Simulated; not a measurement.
## Molecular dynamics of BHF$_{2}$ (part 1 of 5)

- system: BHF$_{2}$
- method: RKS B3LYP-D4/def2-SVP

It belongs to a series of runs on one base structure; here: dynamics from the last frame of an earlier run. Figures and captions count atoms from 1; the log counts them from 0 in places.

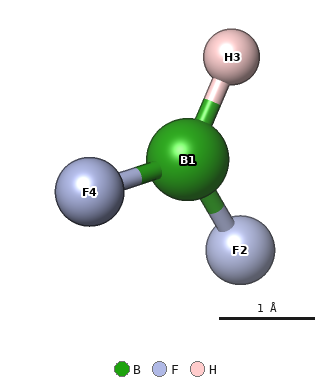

The structure as given in the input (ball-and-stick view, seen at an oblique angle; atoms are numbered from 1 in the order of the input). Bond lengths as drawn: B–F 1.31 to 1.32 Å and B–H 1.18 Å.

**Input**
```yaml
crystal:
  periodic: [false, false, false]
  atoms:
    - { symbol: B, position_ang: [0.015087, 0.000312, -0.00591] }
    - { symbol: F, position_ang: [-0.020348, -0.000406, 1.303326] }
    - { symbol: H, position_ang: [1.077197, -0.002749, -0.517321] }
    - { symbol: F, position_ang: [-1.149616, 0.000374, -0.634996] }
basis:
  gaussian: { orbitals: def2-SVP }
hamiltonian:
  xc: b3lyp
  dispersion: d4
md:
  timestep: 0.5
  n_steps: 250
  ensemble: nvt_langevin
  temperature: 300.0
  initial_velocities: maxwell_boltzmann
  seed: 663027
  friction: 0.05
```

Launch command:
```bash
dft run input.yaml --threads 1 --pin off --max-ram 2048MiB --backend cpu --events-out ev --progress --plain --runs-dir out
```

**Output**
```
Engine: dft, x86_64-unknown-linux-gnu
Functional definition: B3LYP
  parameter a0 = 0.2
  parameter ax = 0.72
  parameter ac = 0.81
  exchange = (1 - a0 - ax)*slater_x + ax*b88_x + a0*exact_x
  correlation = (1 - ac)*vwn_rpa_c + ac*lyp_c
497 factors; integrals over basis functions are off by at most 5.1e-4 eV
mean field evaluation 1: about -6123.0892 eV, gradient 3.3e1 eV
mean field evaluation 2: about -6121.4232 eV, gradient 4.8e1 eV
mean field evaluation 4: about -6124.6689 eV, gradient 3.5e-1 eV
mean field evaluation 8: about -6124.6697 eV, gradient 5.7e-2 eV
mean field -6124.66971289 eV, -225.0774604983 hartree, gradient 2.5e-5 eV, S^2 0.000000; 0 other end points of the search recorded, 0 dependent functions left out
the calculation of the forces begins
reference -6124.66987156 eV, -225.0774663294 hartree; 12, 12 occupied and 35, 35 virtual orbitals, 497 factors
md step     0: t =     0.00 fs  T =   225.0 K  F+E_penalty+E_count = -6124.71704853 eV  E_kin = 0.116334 eV  (21 SCF iters)
these checks for a lower state are left out or cut short: starts, cluster_reference, orbital_swaps, neighbouring_geometries, increment
497 factors; integrals over basis functions are off by at most 5.0e-4 eV
mean field evaluation 16: about -6124.6699 eV, gradient 2.1e-2 eV
mean field -6124.66988604 eV, -225.0774668616 hartree, gradient 4.9e-5 eV, S^2 0.000000; 0 other end points of the search recorded, 0 dependent functions left out
the calculation of the forces begins
reference -6124.67004452 eV, -225.0774726855 hartree; 12, 12 occupied and 35, 35 virtual orbitals, 497 factors
md step     1: t =     0.50 fs  T =   279.3 K  F+E_penalty+E_count = -6124.71720166 eV  E_kin = 0.144402 eV  (23 SCF iters)
[... from here on the SCF iterations and repeated set-up lines of each step are left out, up to the last step ...]
md step     2: t =     1.00 fs  T =   272.0 K  F+E_penalty+E_count = -6124.71765669 eV  E_kin = 0.140618 eV  (23 SCF iters)
md step     3: t =     1.50 fs  T =   243.4 K  F+E_penalty+E_count = -6124.71454335 eV  E_kin = 0.125839 eV  (23 SCF iters)
md step     4: t =     2.00 fs  T =   272.3 K  F+E_penalty+E_count = -6124.70845136 eV  E_kin = 0.140792 eV  (23 SCF iters)
md step     5: t =     2.50 fs  T =   221.9 K  F+E_penalty+E_count = -6124.70347126 eV  E_kin = 0.114713 eV  (23 SCF iters)
md step     6: t =     3.00 fs  T =   216.4 K  F+E_penalty+E_count = -6124.70081581 eV  E_kin = 0.111864 eV  (23 SCF iters)
md step     7: t =     3.50 fs  T =   231.7 K  F+E_penalty+E_count = -6124.69855223 eV  E_kin = 0.119802 eV  (23 SCF iters)
md step     8: t =     4.00 fs  T =   204.1 K  F+E_penalty+E_count = -6124.69806923 eV  E_kin = 0.105539 eV  (21 SCF iters)
md step     9: t =     4.50 fs  T =   149.0 K  F+E_penalty+E_count = -6124.70044551 eV  E_kin = 0.077046 eV  (20 SCF iters)
md step    10: t =     5.00 fs  T =   181.6 K  F+E_penalty+E_count = -6124.70466516 eV  E_kin = 0.093873 eV  (20 SCF iters)
md step    11: t =     5.50 fs  T =   202.1 K  F+E_penalty+E_count = -6124.70881817 eV  E_kin = 0.104487 eV  (20 SCF iters)
md step    12: t =     6.00 fs  T =   215.3 K  F+E_penalty+E_count = -6124.71230699 eV  E_kin = 0.111308 eV  (20 SCF iters)
md step    13: t =     6.50 fs  T =   218.1 K  F+E_penalty+E_count = -6124.71559742 eV  E_kin = 0.112743 eV  (20 SCF iters)
md step    14: t =     7.00 fs  T =   207.1 K  F+E_penalty+E_count = -6124.71838053 eV  E_kin = 0.107100 eV  (20 SCF iters)
md step    15: t =     7.50 fs  T =   226.5 K  F+E_penalty+E_count = -6124.72054373 eV  E_kin = 0.117094 eV  (20 SCF iters)
md step    16: t =     8.00 fs  T =   235.9 K  F+E_penalty+E_count = -6124.72191264 eV  E_kin = 0.121994 eV  (20 SCF iters)
md step    17: t =     8.50 fs  T =   198.0 K  F+E_penalty+E_count = -6124.72412978 eV  E_kin = 0.102389 eV  (20 SCF iters)
md step    18: t =     9.00 fs  T =   234.5 K  F+E_penalty+E_count = -6124.72866674 eV  E_kin = 0.121254 eV  (21 SCF iters)
md step    19: t =     9.50 fs  T =   274.3 K  F+E_penalty+E_count = -6124.73529890 eV  E_kin = 0.141805 eV  (22 SCF iters)
md step    20: t =    10.00 fs  T =   338.6 K  F+E_penalty+E_count = -6124.74099554 eV  E_kin = 0.175086 eV  (23 SCF iters)
md step    21: t =    10.50 fs  T =   361.1 K  F+E_penalty+E_count = -6124.74390993 eV  E_kin = 0.186687 eV  (23 SCF iters)
md step    22: t =    11.00 fs  T =   395.8 K  F+E_penalty+E_count = -6124.74353618 eV  E_kin = 0.204665 eV  (23 SCF iters)
md step    23: t =    11.50 fs  T =   326.6 K  F+E_penalty+E_count = -6124.73937663 eV  E_kin = 0.168864 eV  (22 SCF iters)
md step    24: t =    12.00 fs  T =   330.9 K  F+E_penalty+E_count = -6124.73300947 eV  E_kin = 0.171075 eV  (23 SCF iters)
md step    25: t =    12.50 fs  T =   359.5 K  F+E_penalty+E_count = -6124.72517040 eV  E_kin = 0.185856 eV  (23 SCF iters)
md step    26: t =    13.00 fs  T =   274.5 K  F+E_penalty+E_count = -6124.71728338 eV  E_kin = 0.141941 eV  (23 SCF iters)
md step    27: t =    13.50 fs  T =   238.2 K  F+E_penalty+E_count = -6124.71014864 eV  E_kin = 0.123182 eV  (22 SCF iters)
md step    28: t =    14.00 fs  T =   230.5 K  F+E_penalty+E_count = -6124.70530926 eV  E_kin = 0.119169 eV  (21 SCF iters)
md step    29: t =    14.50 fs  T =   242.4 K  F+E_penalty+E_count = -6124.70184885 eV  E_kin = 0.125355 eV  (22 SCF iters)
md step    30: t =    15.00 fs  T =   249.3 K  F+E_penalty+E_count = -6124.69683689 eV  E_kin = 0.128914 eV  (22 SCF iters)
md step    31: t =    15.50 fs  T =   219.5 K  F+E_penalty+E_count = -6124.69053697 eV  E_kin = 0.113474 eV  (21 SCF iters)
md step    32: t =    16.00 fs  T =   226.5 K  F+E_penalty+E_count = -6124.68323593 eV  E_kin = 0.117118 eV  (20 SCF iters)
md step    33: t =    16.50 fs  T =   183.3 K  F+E_penalty+E_count = -6124.67677361 eV  E_kin = 0.094768 eV  (20 SCF iters)
md step    34: t =    17.00 fs  T =   219.7 K  F+E_penalty+E_count = -6124.67311628 eV  E_kin = 0.113617 eV  (20 SCF iters)
md step    35: t =    17.50 fs  T =   235.3 K  F+E_penalty+E_count = -6124.67279120 eV  E_kin = 0.121644 eV  (20 SCF iters)
md step    36: t =    18.00 fs  T =   254.6 K  F+E_penalty+E_count = -6124.67482611 eV  E_kin = 0.131634 eV  (20 SCF iters)
md step    37: t =    18.50 fs  T =   229.2 K  F+E_penalty+E_count = -6124.67840637 eV  E_kin = 0.118495 eV  (20 SCF iters)
md step    38: t =    19.00 fs  T =   267.5 K  F+E_penalty+E_count = -6124.68252746 eV  E_kin = 0.138330 eV  (20 SCF iters)
md step    39: t =    19.50 fs  T =   246.5 K  F+E_penalty+E_count = -6124.68796041 eV  E_kin = 0.127460 eV  (20 SCF iters)
md step    40: t =    20.00 fs  T =   297.7 K  F+E_penalty+E_count = -6124.69634880 eV  E_kin = 0.153934 eV  (21 SCF iters)
md step    41: t =    20.50 fs  T =   380.0 K  F+E_penalty+E_count = -6124.70675147 eV  E_kin = 0.196478 eV  (22 SCF iters)
md step    42: t =    21.00 fs  T =   402.1 K  F+E_penalty+E_count = -6124.71637286 eV  E_kin = 0.207912 eV  (23 SCF iters)
md step    43: t =    21.50 fs  T =   382.5 K  F+E_penalty+E_count = -6124.72301791 eV  E_kin = 0.197780 eV  (23 SCF iters)
md step    44: t =    22.00 fs  T =   361.0 K  F+E_penalty+E_count = -6124.72676225 eV  E_kin = 0.186630 eV  (23 SCF iters)
md step    45: t =    22.50 fs  T =   363.0 K  F+E_penalty+E_count = -6124.72728396 eV  E_kin = 0.187661 eV  (23 SCF iters)
md step    46: t =    23.00 fs  T =   364.2 K  F+E_penalty+E_count = -6124.72553971 eV  E_kin = 0.188281 eV  (23 SCF iters)
md step    47: t =    23.50 fs  T =   416.4 K  F+E_penalty+E_count = -6124.72251716 eV  E_kin = 0.215310 eV  (23 SCF iters)
md step    48: t =    24.00 fs  T =   429.7 K  F+E_penalty+E_count = -6124.71768510 eV  E_kin = 0.222194 eV  (23 SCF iters)
md step    49: t =    24.50 fs  T =   379.4 K  F+E_penalty+E_count = -6124.71128400 eV  E_kin = 0.196168 eV  (23 SCF iters)
md step    50: t =    25.00 fs  T =   386.3 K  F+E_penalty+E_count = -6124.70311641 eV  E_kin = 0.199755 eV  (23 SCF iters)
md step    51: t =    25.50 fs  T =   381.4 K  F+E_penalty+E_count = -6124.69161859 eV  E_kin = 0.197202 eV  (23 SCF iters)
md step    52: t =    26.00 fs  T =   378.4 K  F+E_penalty+E_count = -6124.67802210 eV  E_kin = 0.195661 eV  (23 SCF iters)
md step    53: t =    26.50 fs  T =   276.8 K  F+E_penalty+E_count = -6124.66473298 eV  E_kin = 0.143133 eV  (23 SCF iters)
md step    54: t =    27.00 fs  T =   258.1 K  F+E_penalty+E_count = -6124.65428117 eV  E_kin = 0.133460 eV  (21 SCF iters)
md step    55: t =    27.50 fs  T =   271.5 K  F+E_penalty+E_count = -6124.64833741 eV  E_kin = 0.140397 eV  (21 SCF iters)
md step    56: t =    28.00 fs  T =   271.2 K  F+E_penalty+E_count = -6124.64906867 eV  E_kin = 0.140202 eV  (21 SCF iters)
md step    57: t =    28.50 fs  T =   276.8 K  F+E_penalty+E_count = -6124.65622155 eV  E_kin = 0.143118 eV  (23 SCF iters)
md step    58: t =    29.00 fs  T =   294.6 K  F+E_penalty+E_count = -6124.66635741 eV  E_kin = 0.152345 eV  (23 SCF iters)
md step    59: t =    29.50 fs  T =   305.5 K  F+E_penalty+E_count = -6124.67596908 eV  E_kin = 0.157974 eV  (22 SCF iters)
md step    60: t =    30.00 fs  T =   326.1 K  F+E_penalty+E_count = -6124.68267410 eV  E_kin = 0.168590 eV  (22 SCF iters)
md step    61: t =    30.50 fs  T =   372.8 K  F+E_penalty+E_count = -6124.68524730 eV  E_kin = 0.192752 eV  (22 SCF iters)
md step    62: t =    31.00 fs  T =   321.7 K  F+E_penalty+E_count = -6124.68328252 eV  E_kin = 0.166351 eV  (23 SCF iters)
md step    63: t =    31.50 fs  T =   308.6 K  F+E_penalty+E_count = -6124.67727248 eV  E_kin = 0.159541 eV  (23 SCF iters)
md step    64: t =    32.00 fs  T =   244.8 K  F+E_penalty+E_count = -6124.66781371 eV  E_kin = 0.126588 eV  (23 SCF iters)
md step    65: t =    32.50 fs  T =   215.9 K  F+E_penalty+E_count = -6124.65829329 eV  E_kin = 0.111635 eV  (23 SCF iters)
md step    66: t =    33.00 fs  T =   173.6 K  F+E_penalty+E_count = -6124.65186164 eV  E_kin = 0.089755 eV  (21 SCF iters)
md step    67: t =    33.50 fs  T =   183.9 K  F+E_penalty+E_count = -6124.65165267 eV  E_kin = 0.095089 eV  (20 SCF iters)
md step    68: t =    34.00 fs  T =   136.3 K  F+E_penalty+E_count = -6124.65799852 eV  E_kin = 0.070469 eV  (20 SCF iters)
md step    69: t =    34.50 fs  T =   179.8 K  F+E_penalty+E_count = -6124.66934537 eV  E_kin = 0.092961 eV  (20 SCF iters)
md step    70: t =    35.00 fs  T =   234.9 K  F+E_penalty+E_count = -6124.68365017 eV  E_kin = 0.121442 eV  (23 SCF iters)
md step    71: t =    35.50 fs  T =   252.0 K  F+E_penalty+E_count = -6124.69578748 eV  E_kin = 0.130306 eV  (23 SCF iters)
md step    72: t =    36.00 fs  T =   294.3 K  F+E_penalty+E_count = -6124.70334346 eV  E_kin = 0.152144 eV  (23 SCF iters)
md step    73: t =    36.50 fs  T =   260.9 K  F+E_penalty+E_count = -6124.70418125 eV  E_kin = 0.134916 eV  (23 SCF iters)
md step    74: t =    37.00 fs  T =   225.3 K  F+E_penalty+E_count = -6124.69811925 eV  E_kin = 0.116507 eV  (23 SCF iters)
md step    75: t =    37.50 fs  T =   257.4 K  F+E_penalty+E_count = -6124.68913556 eV  E_kin = 0.133070 eV  (23 SCF iters)
md step    76: t =    38.00 fs  T =   224.1 K  F+E_penalty+E_count = -6124.68038951 eV  E_kin = 0.115882 eV  (23 SCF iters)
md step    77: t =    38.50 fs  T =   195.2 K  F+E_penalty+E_count = -6124.67455291 eV  E_kin = 0.100928 eV  (21 SCF iters)
md step    78: t =    39.00 fs  T =   205.3 K  F+E_penalty+E_count = -6124.67349283 eV  E_kin = 0.106127 eV  (21 SCF iters)
md step    79: t =    39.50 fs  T =   209.2 K  F+E_penalty+E_count = -6124.67755911 eV  E_kin = 0.108151 eV  (22 SCF iters)
md step    80: t =    40.00 fs  T =   250.2 K  F+E_penalty+E_count = -6124.68693924 eV  E_kin = 0.129373 eV  (23 SCF iters)
md step    81: t =    40.50 fs  T =   313.5 K  F+E_penalty+E_count = -6124.69807605 eV  E_kin = 0.162108 eV  (23 SCF iters)
md step    82: t =    41.00 fs  T =   346.5 K  F+E_penalty+E_count = -6124.70733838 eV  E_kin = 0.179134 eV  (23 SCF iters)
md step    83: t =    41.50 fs  T =   368.3 K  F+E_penalty+E_count = -6124.71418459 eV  E_kin = 0.190443 eV  (23 SCF iters)
md step    84: t =    42.00 fs  T =   386.7 K  F+E_penalty+E_count = -6124.71686075 eV  E_kin = 0.199952 eV  (22 SCF iters)
md step    85: t =    42.50 fs  T =   357.4 K  F+E_penalty+E_count = -6124.71359379 eV  E_kin = 0.184766 eV  (22 SCF iters)
md step    86: t =    43.00 fs  T =   315.4 K  F+E_penalty+E_count = -6124.70509447 eV  E_kin = 0.163095 eV  (22 SCF iters)
md step    87: t =    43.50 fs  T =   281.8 K  F+E_penalty+E_count = -6124.69377827 eV  E_kin = 0.145709 eV  (23 SCF iters)
md step    88: t =    44.00 fs  T =   300.7 K  F+E_penalty+E_count = -6124.68041539 eV  E_kin = 0.155492 eV  (23 SCF iters)
md step    89: t =    44.50 fs  T =   231.4 K  F+E_penalty+E_count = -6124.66695264 eV  E_kin = 0.119638 eV  (23 SCF iters)
md step    90: t =    45.00 fs  T =   204.7 K  F+E_penalty+E_count = -6124.65826294 eV  E_kin = 0.105824 eV  (20 SCF iters)
md step    91: t =    45.50 fs  T =   178.4 K  F+E_penalty+E_count = -6124.65536775 eV  E_kin = 0.092258 eV  (20 SCF iters)
md step    92: t =    46.00 fs  T =   161.3 K  F+E_penalty+E_count = -6124.65741500 eV  E_kin = 0.083381 eV  (21 SCF iters)
md step    93: t =    46.50 fs  T =   258.5 K  F+E_penalty+E_count = -6124.66268727 eV  E_kin = 0.133667 eV  (21 SCF iters)
md step    94: t =    47.00 fs  T =   254.3 K  F+E_penalty+E_count = -6124.66820639 eV  E_kin = 0.131490 eV  (23 SCF iters)
md step    95: t =    47.50 fs  T =   264.4 K  F+E_penalty+E_count = -6124.67194267 eV  E_kin = 0.136693 eV  (23 SCF iters)
md step    96: t =    48.00 fs  T =   259.3 K  F+E_penalty+E_count = -6124.67442238 eV  E_kin = 0.134049 eV  (23 SCF iters)
md step    97: t =    48.50 fs  T =   196.7 K  F+E_penalty+E_count = -6124.67648763 eV  E_kin = 0.101700 eV  (21 SCF iters)
md step    98: t =    49.00 fs  T =   212.1 K  F+E_penalty+E_count = -6124.67780434 eV  E_kin = 0.109666 eV  (20 SCF iters)
md step    99: t =    49.50 fs  T =   213.2 K  F+E_penalty+E_count = -6124.67845117 eV  E_kin = 0.110219 eV  (22 SCF iters)
md step   100: t =    50.00 fs  T =   220.0 K  F+E_penalty+E_count = -6124.68095656 eV  E_kin = 0.113726 eV  (21 SCF iters)
md step   101: t =    50.50 fs  T =   228.1 K  F+E_penalty+E_count = -6124.68443667 eV  E_kin = 0.117941 eV  (23 SCF iters)
md step   102: t =    51.00 fs  T =   217.0 K  F+E_penalty+E_count = -6124.68650060 eV  E_kin = 0.112173 eV  (23 SCF iters)
md step   103: t =    51.50 fs  T =   212.0 K  F+E_penalty+E_count = -6124.68857105 eV  E_kin = 0.109623 eV  (21 SCF iters)
md step   104: t =    52.00 fs  T =   200.9 K  F+E_penalty+E_count = -6124.69055965 eV  E_kin = 0.103876 eV  (20 SCF iters)
md step   105: t =    52.50 fs  T =   217.9 K  F+E_penalty+E_count = -6124.69225618 eV  E_kin = 0.112642 eV  (20 SCF iters)
md step   106: t =    53.00 fs  T =   244.2 K  F+E_penalty+E_count = -6124.69475156 eV  E_kin = 0.126237 eV  (20 SCF iters)
md step   107: t =    53.50 fs  T =   170.3 K  F+E_penalty+E_count = -6124.69770183 eV  E_kin = 0.088040 eV  (21 SCF iters)
md step   108: t =    54.00 fs  T =   186.6 K  F+E_penalty+E_count = -6124.70060923 eV  E_kin = 0.096481 eV  (21 SCF iters)
md step   109: t =    54.50 fs  T =   198.9 K  F+E_penalty+E_count = -6124.70343180 eV  E_kin = 0.102849 eV  (21 SCF iters)
md step   110: t =    55.00 fs  T =   302.1 K  F+E_penalty+E_count = -6124.70530247 eV  E_kin = 0.156217 eV  (23 SCF iters)
md step   111: t =    55.50 fs  T =   307.6 K  F+E_penalty+E_count = -6124.70442526 eV  E_kin = 0.159057 eV  (23 SCF iters)
md step   112: t =    56.00 fs  T =   286.8 K  F+E_penalty+E_count = -6124.69981630 eV  E_kin = 0.148296 eV  (23 SCF iters)
md step   113: t =    56.50 fs  T =   302.0 K  F+E_penalty+E_count = -6124.69189502 eV  E_kin = 0.156140 eV  (23 SCF iters)
md step   114: t =    57.00 fs  T =   314.3 K  F+E_penalty+E_count = -6124.68156704 eV  E_kin = 0.162519 eV  (23 SCF iters)
md step   115: t =    57.50 fs  T =   313.7 K  F+E_penalty+E_count = -6124.67051682 eV  E_kin = 0.162196 eV  (23 SCF iters)
md step   116: t =    58.00 fs  T =   294.9 K  F+E_penalty+E_count = -6124.66046686 eV  E_kin = 0.152481 eV  (21 SCF iters)
md step   117: t =    58.50 fs  T =   353.2 K  F+E_penalty+E_count = -6124.65198226 eV  E_kin = 0.182605 eV  (21 SCF iters)
md step   118: t =    59.00 fs  T =   364.1 K  F+E_penalty+E_count = -6124.64598582 eV  E_kin = 0.188259 eV  (21 SCF iters)
md step   119: t =    59.50 fs  T =   303.6 K  F+E_penalty+E_count = -6124.64072124 eV  E_kin = 0.156974 eV  (21 SCF iters)
md step   120: t =    60.00 fs  T =   274.2 K  F+E_penalty+E_count = -6124.63568710 eV  E_kin = 0.141793 eV  (22 SCF iters)
md step   121: t =    60.50 fs  T =   226.8 K  F+E_penalty+E_count = -6124.63120024 eV  E_kin = 0.117281 eV  (21 SCF iters)
md step   122: t =    61.00 fs  T =   148.9 K  F+E_penalty+E_count = -6124.62768777 eV  E_kin = 0.076981 eV  (21 SCF iters)
md step   123: t =    61.50 fs  T =   122.2 K  F+E_penalty+E_count = -6124.62649390 eV  E_kin = 0.063193 eV  (20 SCF iters)
md step   124: t =    62.00 fs  T =   155.1 K  F+E_penalty+E_count = -6124.62510152 eV  E_kin = 0.080185 eV  (21 SCF iters)
md step   125: t =    62.50 fs  T =   115.5 K  F+E_penalty+E_count = -6124.62261553 eV  E_kin = 0.059702 eV  (20 SCF iters)
md step   126: t =    63.00 fs  T =   160.1 K  F+E_penalty+E_count = -6124.62019613 eV  E_kin = 0.082801 eV  (20 SCF iters)
md step   127: t =    63.50 fs  T =   136.1 K  F+E_penalty+E_count = -6124.61806957 eV  E_kin = 0.070391 eV  (20 SCF iters)
md step   128: t =    64.00 fs  T =   175.2 K  F+E_penalty+E_count = -6124.61725410 eV  E_kin = 0.090579 eV  (20 SCF iters)
md step   129: t =    64.50 fs  T =   236.5 K  F+E_penalty+E_count = -6124.61693611 eV  E_kin = 0.122255 eV  (20 SCF iters)
md step   130: t =    65.00 fs  T =   226.7 K  F+E_penalty+E_count = -6124.61707495 eV  E_kin = 0.117195 eV  (20 SCF iters)
md step   131: t =    65.50 fs  T =   307.9 K  F+E_penalty+E_count = -6124.61833923 eV  E_kin = 0.159210 eV  (20 SCF iters)
md step   132: t =    66.00 fs  T =   312.9 K  F+E_penalty+E_count = -6124.62017375 eV  E_kin = 0.161798 eV  (23 SCF iters)
md step   133: t =    66.50 fs  T =   314.7 K  F+E_penalty+E_count = -6124.62199952 eV  E_kin = 0.162706 eV  (23 SCF iters)
md step   134: t =    67.00 fs  T =   337.5 K  F+E_penalty+E_count = -6124.62396733 eV  E_kin = 0.174519 eV  (23 SCF iters)
md step   135: t =    67.50 fs  T =   355.3 K  F+E_penalty+E_count = -6124.62786727 eV  E_kin = 0.183697 eV  (23 SCF iters)
md step   136: t =    68.00 fs  T =   307.9 K  F+E_penalty+E_count = -6124.63065862 eV  E_kin = 0.159220 eV  (23 SCF iters)
md step   137: t =    68.50 fs  T =   286.5 K  F+E_penalty+E_count = -6124.63033573 eV  E_kin = 0.148135 eV  (23 SCF iters)
md step   138: t =    69.00 fs  T =   281.1 K  F+E_penalty+E_count = -6124.62969243 eV  E_kin = 0.145346 eV  (23 SCF iters)
md step   139: t =    69.50 fs  T =   313.9 K  F+E_penalty+E_count = -6124.62896721 eV  E_kin = 0.162301 eV  (23 SCF iters)
md step   140: t =    70.00 fs  T =   291.6 K  F+E_penalty+E_count = -6124.62759350 eV  E_kin = 0.150776 eV  (23 SCF iters)
md step   141: t =    70.50 fs  T =   300.7 K  F+E_penalty+E_count = -6124.62541305 eV  E_kin = 0.155471 eV  (21 SCF iters)
md step   142: t =    71.00 fs  T =   237.3 K  F+E_penalty+E_count = -6124.62179300 eV  E_kin = 0.122710 eV  (23 SCF iters)
md step   143: t =    71.50 fs  T =   236.3 K  F+E_penalty+E_count = -6124.61813699 eV  E_kin = 0.122154 eV  (21 SCF iters)
md step   144: t =    72.00 fs  T =   323.4 K  F+E_penalty+E_count = -6124.61534007 eV  E_kin = 0.167205 eV  (21 SCF iters)
md step   145: t =    72.50 fs  T =   332.5 K  F+E_penalty+E_count = -6124.61439660 eV  E_kin = 0.171903 eV  (21 SCF iters)
md step   146: t =    73.00 fs  T =   319.4 K  F+E_penalty+E_count = -6124.61513189 eV  E_kin = 0.165146 eV  (21 SCF iters)
md step   147: t =    73.50 fs  T =   318.5 K  F+E_penalty+E_count = -6124.61512588 eV  E_kin = 0.164657 eV  (21 SCF iters)
md step   148: t =    74.00 fs  T =   321.1 K  F+E_penalty+E_count = -6124.61415591 eV  E_kin = 0.165996 eV  (20 SCF iters)
```

Run time: the B3LYP-D4/def2-SVP dynamics run behind this (4 atoms in its input) took 2.4 min on one thread of AMD EPYC 7R43 (Zen 3), with a peak memory of 0.1 GiB. The host was shared, and the program was a development build.
